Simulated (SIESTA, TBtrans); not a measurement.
# Green-function transport: 2 layers of ZrN(001) between Ta(100) leads (relaxed at zero bias, lead layers held), first of a series

Aim: the trend of the conductance over a series that starts from 2 layers of ZrN(001) between Ta(100) leads (relaxed at zero bias, lead layers held). The current runs along the third cell vector; the first and last atoms are layers of the leads.

Method: PBE, numerical atomic orbitals (DZP), PseudoDojo norm-conserving files converted to PSML; Green functions with half-infinite leads, in the first sound run; inputs show where later runs differ, in SIESTA 5.4.2 and TBtrans 5.4.2.

### 1. The structure

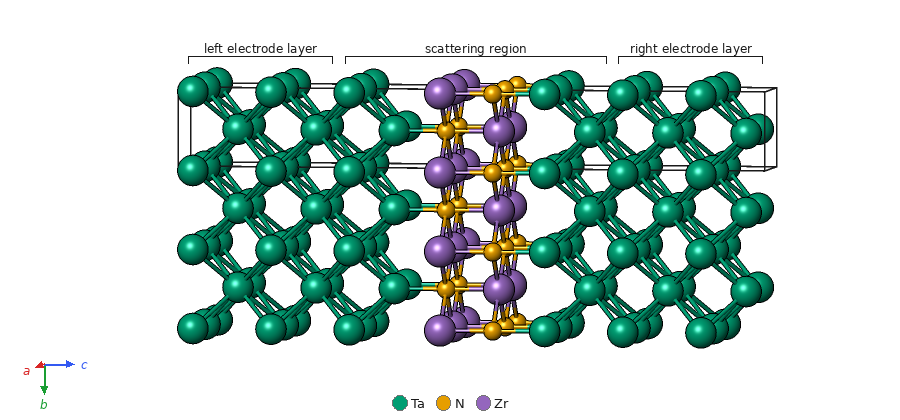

Start, viewed from the side, with the c axis across the page; tantalum teal, nitrogen orange, zirconium purple. 2×3×1 cells are drawn. Some periodic images of atoms are drawn too.

The cell holds 16 atoms: 12 Ta, 2 N and 2 Zr. Cell: a = 3.320 Å, b = 3.320 Å, c = 24.900 Å, α = 90.0°, β = 90.0°, γ = 90.0°. Regions: left electrode layer, 4 atoms (4 Ta); scattering region, 8 atoms (4 Ta, 2 N and 2 Zr); right electrode layer, 4 atoms (4 Ta). The structure's axis is c.

### 2. Relaxing the channel

Contact distances set the coupling to the leads, so they are relaxed before any transport step; the lead layers are held so that they stay copies of the electrode cell.

File RELAX.fdf:

```
SystemLabel RELAX
NumberOfAtoms 16
NumberOfSpecies 3
%block ChemicalSpeciesLabel
  1 73 Ta
  2 7 N
  3 40 Zr
%endblock ChemicalSpeciesLabel
LatticeConstant 1.0 Ang
%block LatticeVectors
  3.320000 0.000000 0.000000
  0.000000 3.320000 0.000000
  0.000000 0.000000 24.900000
%endblock LatticeVectors
AtomicCoordinatesFormat Ang
%block AtomicCoordinatesAndAtomicSpecies
  0.000000 0.000000 0.830000 1
  1.660000 1.660000 2.490000 1
  0.000000 0.000000 4.150000 1
  1.660000 1.660000 5.810000 1
  0.000000 0.000000 7.470000 1
  1.660000 1.660000 9.130000 1
  1.660000 1.660000 11.330000 2
  0.000000 0.000000 11.330000 3
  0.000000 0.000000 13.570000 2
  1.660000 1.660000 13.570000 3
  0.000000 0.000000 15.770000 1
  1.660000 1.660000 17.430000 1
  0.000000 0.000000 19.090000 1
  1.660000 1.660000 20.750000 1
  0.000000 0.000000 22.410000 1
  1.660000 1.660000 24.070000 1
%endblock AtomicCoordinatesAndAtomicSpecies
XC.Functional GGA
XC.Authors PBE
PAO.BasisSize DZP
PAO.EnergyShift 0.01 Ry
PAO.SplitNorm 0.15
Mesh.Cutoff 200 Ry
ElectronicTemperature 1200 K
Spin non-polarized
MaxSCFIterations 100
SCF.MustConverge false
SCF.DM.Tolerance 0.001
SCF.H.Tolerance 0.01 eV
SCF.Mixer.Method Pulay
SCF.Mixer.Weight 0.1
SCF.Mixer.History 8
WriteMullikenPop 1
%block kgrid.MonkhorstPack
  4 0 0 0.0
  0 4 0 0.0
  0 0 1 0.0
%endblock kgrid.MonkhorstPack
MD.TypeOfRun Broyden
MD.Steps 14
MD.MaxForceTol 0.1 eV/Ang
MD.MaxDispl 0.15 Ang
Geometry.Must.Converge false
WriteForces true
WriteMDXmol true
%block Geometry.Constraints
  atom [1 -- 4]
  atom [13 -- 16]
%endblock Geometry.Constraints
```

Launch:

```bash
$ OMP_NUM_THREADS=1 mpirun -n 8 siesta RELAX.fdf > rlx0.out
```

The log of the run:

```text
[set-up: chosen lines alone; mixer, timer, moment and ruler lines and repeats of a warning are left out throughout]
                           *  WELCOME TO SIESTA  *
reinit: Reading from file RELAX.fdf
reinit: System Label: RELAX
Semicore shell(s) with  8 electrons included in the valence for Ta
Semicore shell(s) with  8 electrons included in the valence for Zr
%block PAO.Basis                 # Define Basis set
# WARNING: This information might be incomplete!
Ta                    5                    # Species label, number of l-shells
 n=5   0   1                         # n, l, Nzeta
   2.856
   1.000
 n=6   0   2                         # n, l, Nzeta
   6.776      5.012
   1.000      1.000
 n=5   1   1                         # n, l, Nzeta
   3.407
   1.000
 n=6   1   1                         # n, l, Nzeta
   6.776
   1.000
 n=5   2   2                         # n, l, Nzeta
   6.057      4.231
   1.000      1.000
N                     2                    # Species label, number of l-shells
 n=2   0   2                         # n, l, Nzeta
   3.944      2.617
   1.000      1.000
 n=2   1   2 P   1                   # n, l, Nzeta, Polarization, NzetaPol
   4.781      3.167
   1.000      1.000
Zr                    5                    # Species label, number of l-shells
 n=4   0   1                         # n, l, Nzeta
   3.170
   1.000
 n=5   0   2                         # n, l, Nzeta
   7.890      5.955
   1.000      1.000
 n=4   1   1                         # n, l, Nzeta
   3.633
   1.000
 n=5   1   1                         # n, l, Nzeta
   7.890
   1.000
 n=4   2   2                         # n, l, Nzeta
   6.204      4.343
   1.000      1.000
%endblock PAO.Basis
siesta: System type = bulk
initatomlists: Number of atoms, orbitals, and projectors:     16   292   436
redata: Spin configuration                          = none
redata: Mesh Cutoff                                 =   200.0000 Ry
redata: Max. number of SCF Iter                     =      100
Total number of electrons:   190.000000
siesta: k-grid: Number of k-points = 11
  [ 1 -- 4 ]
  [ 13 -- 16 ]
                        Begin Broyden opt. move =      0
Attempting to read DM from file... Failed...
InitMesh: MESH = 30 x 30 x 216 = 194400
InitMesh: Mesh cutoff (required, used) =   200.000   207.975 Ry
[...]
iscf     Eharris(eV)        E_KS(eV)     FreeEng(eV)     dDmax    Ef(eV) dHmax(eV)
   scf:    1   -24400.686656   -24516.035654   -24516.620960  1.649617 -2.966124 52.485679
   scf:    2   -20658.529062   -23367.620990   -23368.020801  0.809474 -3.202732217.271545
   scf:    3   -23988.003162   -24498.795872   -24499.355911  0.672103 -3.059724 57.639732
   scf:    4   -24541.182431   -24565.282112   -24565.737187  0.226870 -3.196508 10.318026
   scf:    5   -24571.885859   -24569.876183   -24570.332502  0.090720 -3.241386  5.432489
   scf:    6   -24563.901108   -24569.367915   -24569.842725  0.071325 -3.387802 13.787627
   scf:    7   -24485.715506   -24550.096388   -24550.482656  0.189997 -3.584747 32.684757
   scf:    8   -23188.551725   -24175.648020   -24176.282564  0.564393 -3.591572129.139977
   scf:    9   -24372.230585   -24558.305171   -24558.722584  0.523950 -3.716332 26.365404
   scf:   10   -24573.994381   -24567.050165   -24567.475671  0.033959 -3.716743 17.413251
   scf:   11   -24576.713664   -24573.427259   -24573.867136  0.055485 -3.715141  6.631585
   scf:   12   -24562.310637   -24571.435486   -24571.893206  0.042608 -3.708222 11.837903
[... further lines left out ...]
   scf:    3   -28204.876423   -24494.184258   -24494.711733  7.821046 -3.657337 61.921612
   scf:    4   -24598.433752   -24564.591299   -24565.047588  0.087453 -3.711124 20.258813
   scf:    5   -24570.322963   -24568.145644   -24568.598450  0.019560 -3.714772 16.053826
   scf:    6   -24576.234051   -24574.113512   -24574.558159  0.037737 -3.724020  3.621819
   scf:    7   -24573.497656   -24574.249656   -24574.691785  0.013282 -3.728435  2.696449
   scf:    8   -24574.361009   -24574.309186   -24574.751539  0.002324 -3.728183  2.131840
   scf:    9   -24573.889107   -24574.305546   -24574.749878  0.009481 -3.725568  2.123906
   scf:   10   -24574.446798   -24574.399616   -24574.843592  0.003003 -3.726467  0.710193
   scf:   11   -24574.413261   -24574.411327   -24574.854990  0.001604 -3.726890  0.054059
   scf:   12   -24574.411511   -24574.411452   -24574.855074  0.000341 -3.726970  0.005067
SCF Convergence by DM+H criterion
max |DM_out - DM_in|         :     0.0003410365
max |H_out - H_in|      (eV) :     0.0050670237
SCF cycle converged after 12 iterations
[...]
siesta: E_KS(eV) =           -24574.4115
[...]
Max    0.565576    constrained
[...]
Begin Broyden opt. move =      2
[...]
InitMesh: MESH = 30 x 30 x 216 = 194400
InitMesh: Mesh cutoff (required, used) =   200.000   207.975 Ry
[...]
iscf     Eharris(eV)        E_KS(eV)     FreeEng(eV)     dDmax    Ef(eV) dHmax(eV)
   scf:    1   -24272.779697   -24474.257214   -24474.658856  0.167204 -3.740163 62.267991
   scf:    2   516309.579164   154034.779112   154034.636004 72.955038-24.975059**********
   scf:    3   -46111.376156   -23834.100329   -23834.604496 72.935409 -3.419908187.379965
   scf:    4   -24808.977018   -24500.590955   -24501.079774  0.253620 -3.653179 53.280613
   scf:    5   -24579.755754   -24574.076489   -24574.504728  0.149503 -3.729261  4.133103
   scf:    6   -24574.385357   -24574.406457   -24574.834649  0.007586 -3.730365  1.456425
   scf:    7   -24573.372909   -24574.170338   -24574.599310  0.012964 -3.735169  3.685101
   scf:    8   -24574.553157   -24574.415836   -24574.845387  0.008470 -3.733509  1.682087
   scf:    9   -24574.340465   -24574.452772   -24574.883102  0.008108 -3.731206  0.920880
   scf:   10   -24574.458817   -24574.456361   -24574.887299  0.001781 -3.730856  0.929315
   scf:   11   -24574.482736   -24574.475399   -24574.906196  0.002153 -3.731311  0.226998
   scf:   12   -24574.477119   -24574.476918   -24574.907571  0.001667 -3.731288  0.020545
   scf:   13   -24574.476896   -24574.476914   -24574.907598  0.000245 -3.731303  0.010637
   scf:   14   -24574.476939   -24574.476927   -24574.907608  0.000129 -3.731340  0.008589
SCF Convergence by DM+H criterion
max |DM_out - DM_in|         :     0.0001293776
max |H_out - H_in|      (eV) :     0.0085889213
SCF cycle converged after 14 iterations
[...]
siesta: E_KS(eV) =           -24574.4769
[...]
Max    0.081313    constrained
[...]
outcoor: Relaxed atomic coordinates (Ang):
[...]
siesta: Final energy (eV):
siesta:  Band Struct. =   -5532.163685
siesta:       Kinetic =    6733.143234
siesta:       Hartree =    2996.693850
siesta:         Edftu =       0.000000
siesta:       Eso     =       0.000000
siesta:    Ext. field =       0.000000
siesta:         Exch. =   -5150.140127
siesta:         Corr. =    -386.224371
siesta:     Bulk bias =       0.000000
siesta:   Exch.-corr. =   -5536.364498
siesta:  Ion-electron =  -14303.161973
siesta:       Ion-ion =  -14464.787540
siesta:       Ekinion =       0.000000
siesta: D3 dispersion =       0.000000
siesta:         Total =  -24574.476927
siesta:         Fermi =      -3.731340
siesta: Atomic forces (eV/Ang):
siesta:      1    0.000000    0.000000   -0.099397
siesta:      2    0.000000   -0.000000    0.068651
siesta:      3   -0.000000    0.000000    0.019903
siesta:      4   -0.000000    0.000000    0.548022
siesta:      5    0.000000   -0.000000    0.003084
siesta:      6   -0.000000    0.000000    0.047029
siesta:      7    0.000000   -0.000000   -0.050010
siesta:      8   -0.000000    0.000000    0.081313
siesta:      9    0.000000    0.000000    0.047122
siesta:     10    0.000000    0.000000   -0.080354
siesta:     11    0.000000    0.000000   -0.045004
siesta:     12   -0.000000   -0.000000   -0.001550
siesta:     13    0.000000    0.000000   -0.548578
siesta:     14   -0.000000   -0.000000   -0.020655
siesta:     15   -0.000000    0.000000   -0.068866
siesta:     16    0.000000   -0.000000    0.099852
siesta: ----------------------------------------
siesta:    Tot    0.000000   -0.000000    0.000564
[...]
WARNING: BASIS_ENTHALPY and BASIS_HARRIS_ENTHALPY files are deprecated. They will be removed in future releases.
[...]
Mulliken Atomic Populations:
Atom #   charge [q] valence [e]  Species
     1     0.002332   12.997668  Ta
     2     0.002086   12.997914  Ta
     3    -0.017654   13.017654  Ta
     4     0.007437   12.992563  Ta
     5    -0.002261   13.002261  Ta
     6     0.176127   12.823873  Ta
     7    -0.799120    5.799120  N
     8     0.631099   11.368901  Zr
     9    -0.799132    5.799132  N
    10     0.631041   11.368959  Zr
    11     0.176119   12.823881  Ta
    12    -0.002222   13.002222  Ta
    13     0.007539   12.992461  Ta
    14    -0.017658   13.017658  Ta
    15     0.001998   12.998002  Ta
    16     0.002271   12.997729  Ta
--------------------
 Total    -0.000000
[...]
Job completed
Job completed
```

Elapsed: 77 s, on 8 MPI ranks of Arm Neoverse N1, shared host; peak memory 1.6 GiB.

The steps of the relaxation:

| step | energy less that of the first step (eV) |
| --- | --- |
| 1 | 0.0000 |
| 2 | -0.0409 |

The atoms that moved most (Å):

| atom | dx | dy | dz | length |
| --- | --- | --- | --- | --- |
| Ta12 | 0.000 | 0.000 | -0.064 | 0.064 |
| Ta5 | 0.000 | 0.000 | 0.064 | 0.064 |
| N9 | 0.000 | 0.000 | 0.055 | 0.055 |
| N7 | 0.000 | 0.000 | -0.055 | 0.055 |
| Zr10 | 0.000 | 0.000 | -0.015 | 0.015 |
| Zr8 | 0.000 | 0.000 | 0.015 | 0.015 |
| Ta6 | 0.000 | 0.000 | -0.007 | 0.007 |
| Ta11 | 0.000 | 0.000 | 0.007 | 0.007 |

The relaxed structure:

```cif
data_structure
_symmetry_space_group_name_H-M 'P 1'
_symmetry_Int_Tables_number 1
_cell_length_a 3.3200
_cell_length_b 3.3200
_cell_length_c 24.9000
_cell_angle_alpha 90.000
_cell_angle_beta 90.000
_cell_angle_gamma 90.000
_cell_volume 274.46
loop_
_atom_site_label
_atom_site_type_symbol
_atom_site_fract_x
_atom_site_fract_y
_atom_site_fract_z
_atom_site_occupancy
Ta1 Ta 0.00000 0.00000 0.03333 1
Ta2 Ta 0.50000 0.50000 0.10000 1
Ta3 Ta 0.00000 0.00000 0.16667 1
Ta4 Ta 0.50000 0.50000 0.23333 1
Ta5 Ta 0.00000 0.00000 0.30256 1
Ta6 Ta 0.50000 0.50000 0.36639 1
N7 N 0.50000 0.50000 0.45281 1
Zr8 Zr 0.00000 0.00000 0.45561 1
N9 N 0.00000 0.00000 0.54720 1
Zr10 Zr 0.50000 0.50000 0.54439 1
Ta11 Ta 0.00000 0.00000 0.63361 1
Ta12 Ta 0.50000 0.50000 0.69744 1
Ta13 Ta 0.00000 0.00000 0.76667 1
Ta14 Ta 0.50000 0.50000 0.83333 1
Ta15 Ta 0.00000 0.00000 0.90000 1
Ta16 Ta 0.50000 0.50000 0.96667 1
```

This step gave:

| Quantity | Value |
| --- | --- |
| free energy | -24574.9076 eV |
| Fermi energy | -3.731 eV |
| orbitals | 292 |
| largest force component on a free atom | 0.08131 eV/Å |
| geometry steps | 3 |

The path lists 2 of the run's 3 geometries; the energy of the last one is missing from the table. From the first geometry to the last the energy changes by -0.106 eV.

### 3. Bulk run of the lead

This step: PBE, numerical atomic orbitals (DZP), PseudoDojo norm-conserving files converted to PSML; periodic bulk run (SIESTA 5.4.2).

System of this step: principal layer of the lead. The cell holds 4 atoms: 4 Ta. Cell: a = 3.320 Å, b = 3.320 Å, c = 6.640 Å, α = 90.0°, β = 90.0°, γ = 90.0°. The structure's axis is c.

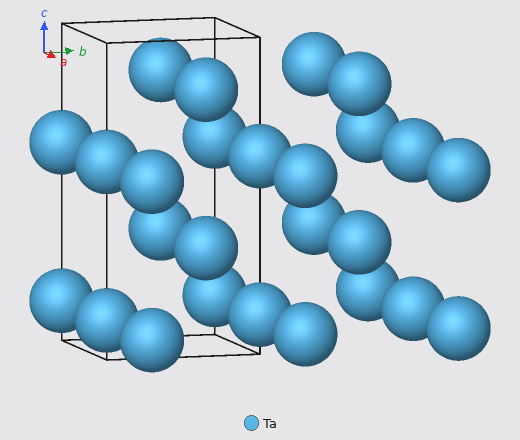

The cell of this step (tantalum blue). 2×2×1 cells are drawn. Some periodic images of atoms are drawn too.

The half-infinite leads enter through self-energies, which come from the Hamiltonian of one bulk principal layer. This run also gives the lead's Fermi level, to which the junction is matched.

File ELEC.fdf:

```
SystemLabel ELEC
NumberOfAtoms 4
NumberOfSpecies 3
%block ChemicalSpeciesLabel
  1 73 Ta
  2 7 N
  3 40 Zr
%endblock ChemicalSpeciesLabel
LatticeConstant 1.0 Ang
%block LatticeVectors
  3.320000 0.000000 0.000000
  0.000000 3.320000 0.000000
  0.000000 0.000000 6.640000
%endblock LatticeVectors
AtomicCoordinatesFormat Ang
%block AtomicCoordinatesAndAtomicSpecies
  0.000000 0.000000 0.830000 1
  1.660000 1.660000 2.490000 1
  0.000000 0.000000 4.150000 1
  1.660000 1.660000 5.810000 1
%endblock AtomicCoordinatesAndAtomicSpecies
XC.Functional GGA
XC.Authors PBE
PAO.BasisSize DZP
PAO.EnergyShift 0.01 Ry
PAO.SplitNorm 0.15
Mesh.Cutoff 300 Ry
ElectronicTemperature 300 K
Spin non-polarized
MaxSCFIterations 200
SCF.MustConverge true
SCF.DM.Tolerance 0.0001
SCF.H.Tolerance 0.001 eV
SCF.Mixer.Method Pulay
SCF.Mixer.Weight 0.05
SCF.Mixer.History 10
WriteMullikenPop 1
%block kgrid.MonkhorstPack
  8 0 0 0.0
  0 8 0 0.0
  0 0 14 0.0
%endblock kgrid.MonkhorstPack
Diag.ParallelOverK true
TS.HS.Save true
TS.DE.Save true
```

Launch:

```bash
$ OMP_NUM_THREADS=1 mpirun -n 8 siesta ELEC.fdf > s0.lead.out
```

The log of the run:

```text
[set-up: chosen lines alone; mixer, timer, moment and ruler lines and repeats of a warning are left out throughout]
                           *  WELCOME TO SIESTA  *
reinit: Reading from file ELEC.fdf
reinit: System Label: ELEC
Semicore shell(s) with  8 electrons included in the valence for Ta
Semicore shell(s) with  8 electrons included in the valence for Zr
%block PAO.Basis                 # Define Basis set
# WARNING: This information might be incomplete!
Ta                    5                    # Species label, number of l-shells
 n=5   0   1                         # n, l, Nzeta
   2.856
   1.000
 n=6   0   2                         # n, l, Nzeta
   6.776      5.012
   1.000      1.000
 n=5   1   1                         # n, l, Nzeta
   3.407
   1.000
 n=6   1   1                         # n, l, Nzeta
   6.776
   1.000
 n=5   2   2                         # n, l, Nzeta
   6.057      4.231
   1.000      1.000
N                     2                    # Species label, number of l-shells
 n=2   0   2                         # n, l, Nzeta
   3.944      2.617
   1.000      1.000
 n=2   1   2 P   1                   # n, l, Nzeta, Polarization, NzetaPol
   4.781      3.167
   1.000      1.000
Zr                    5                    # Species label, number of l-shells
 n=4   0   1                         # n, l, Nzeta
   3.170
   1.000
 n=5   0   2                         # n, l, Nzeta
   7.890      5.955
   1.000      1.000
 n=4   1   1                         # n, l, Nzeta
   3.633
   1.000
 n=5   1   1                         # n, l, Nzeta
   7.890
   1.000
 n=4   2   2                         # n, l, Nzeta
   6.204      4.343
   1.000      1.000
%endblock PAO.Basis
siesta: System type = bulk
initatomlists: Number of atoms, orbitals, and projectors:      4    76   128
redata: Spin configuration                          = none
redata: Mesh Cutoff                                 =   300.0000 Ry
redata: Max. number of SCF Iter                     =      200
Total number of electrons:    52.000000
siesta: k-grid: Number of k-points = 488
Attempting to read DM from file... Failed...
InitMesh: MESH = 36 x 36 x 72 = 93312
InitMesh: Mesh cutoff (required, used) =   300.000   324.961 Ry
[...]
iscf     Eharris(eV)        E_KS(eV)     FreeEng(eV)     dDmax    Ef(eV) dHmax(eV)
   scf:    1    -7079.882229    -7080.986430    -7080.995951  0.721360 -2.813639  5.249567
   scf:    2    -7081.614792    -7081.302763    -7081.312344  0.018899 -2.862036  4.854755
   scf:    3    -7084.345432    -7083.163192    -7083.175221  0.196154 -3.539033  0.037239
   scf:    4    -7083.164395    -7083.163971    -7083.176014  0.003818 -3.524208  0.073413
   scf:    5    -7083.165109    -7083.164562    -7083.176631  0.010390 -3.538685  0.011110
   scf:    6    -7083.164573    -7083.164568    -7083.176637  0.000229 -3.539358  0.008370
   scf:    7    -7083.164569    -7083.164569    -7083.176640  0.001043 -3.542762  0.001549
mix: Pulay -- inversion failed, > SVD [rank/size] 3 / 6
   scf:    8    -7083.164570    -7083.164570    -7083.176641  0.000106 -3.542356  0.000254
   scf:    9    -7083.164570    -7083.164570    -7083.176641  0.000009 -3.542322  0.000135
SCF Convergence by DM+H criterion
max |DM_out - DM_in|         :     0.0000092798
max |H_out - H_in|      (eV) :     0.0001352062
SCF cycle converged after 9 iterations
[...]
siesta: E_KS(eV) =            -7083.1646
[...]
Max    0.000000    constrained
[...]
siesta: Final energy (eV):
siesta:  Band Struct. =   -1572.855929
siesta:       Kinetic =    1859.616721
siesta:       Hartree =     801.902644
siesta:         Edftu =       0.000000
siesta:       Eso     =       0.000000
siesta:    Ext. field =       0.000000
siesta:         Exch. =   -1497.572097
siesta:         Corr. =    -111.235603
siesta:     Bulk bias =       0.000000
siesta:   Exch.-corr. =   -1608.807700
siesta:  Ion-electron =   -3929.164748
siesta:       Ion-ion =   -4206.711487
siesta:       Ekinion =       0.000000
siesta: D3 dispersion =       0.000000
siesta:         Total =   -7083.164570
siesta:         Fermi =      -3.542322
[...]
WARNING: BASIS_ENTHALPY and BASIS_HARRIS_ENTHALPY files are deprecated. They will be removed in future releases.
[...]
Mulliken Atomic Populations:
Atom #   charge [q] valence [e]  Species
     1    -0.000000   13.000000  Ta
     2    -0.000000   13.000000  Ta
     3     0.000000   13.000000  Ta
     4     0.000000   13.000000  Ta
--------------------
 Total    -0.000000
[...]
Job completed
Job completed
```

Wall time 15 s (8 MPI ranks); peak memory 1.5 GiB.

Numbers from this step:

```
free energy                                    : -7083.1766 eV
Fermi energy                                   : -3.542 eV
orbitals                                       : 76
largest coupling past the next principal layer : 0 eV
```

SIESTA lists orbital radii in bohr. The longest on the lead's atoms, 6.78 bohr, is 3.59 Å, so two such orbitals overlap up to 7.17 Å; the nearest atoms of layers two apart are 8.63 Å apart. The projectors of the pseudopotentials let the Hamiltonian reach a little farther than the overlap.

The open system couples each principal layer to its neighbours alone. The stored Hamiltonian has no element past the next layer.

[end of part 1 of 4]

[Logs are printed without paths, hosts, clocks, repeated set-up lines and the standing remarks that a program may print on its own settings, such as how far it seeks lower states.]

[Hosts, paths, dates, database ids (printed as entryN), source tags and the programs' standing remarks are cut or masked in the printed files.]

[The hand estimate by Mott's formula is printed only where it lies within 25 % of the full integral.]
